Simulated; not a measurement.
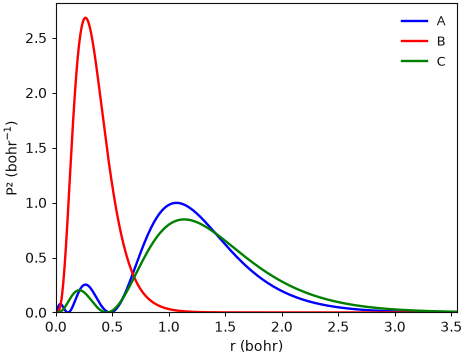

K with charge +1.75 in the configuration [Ne] 3s2 3p5.25 (3p: 3 up, 2.25 down). All numbers are computed, not measured: scalar-relativistic Kohn-Sham, r2SCAN, spin-polarised, spherical densities, finite nucleus (the in-house radial solver).

The plot shows the radial probability densities P² of 2p up, 3p up and 3s up.

Which curve belongs to which orbital?

A is 3s up; B is 2p up; C is 3p up. 2p up: outer maximum at 0.263 bohr, ⟨r⟩ = 0.350 bohr, 0 nodes, eigenvalue −303.0 eV; 3s up: outer maximum at 1.07 bohr, ⟨r⟩ = 1.24 bohr, 2 nodes, eigenvalue −54.4 eV; 3p up: outer maximum at 1.14 bohr, ⟨r⟩ = 1.37 bohr, 1 node, eigenvalue −36.6 eV.

Run time: the run behind this took 0.09 s on one thread (processor not recorded).
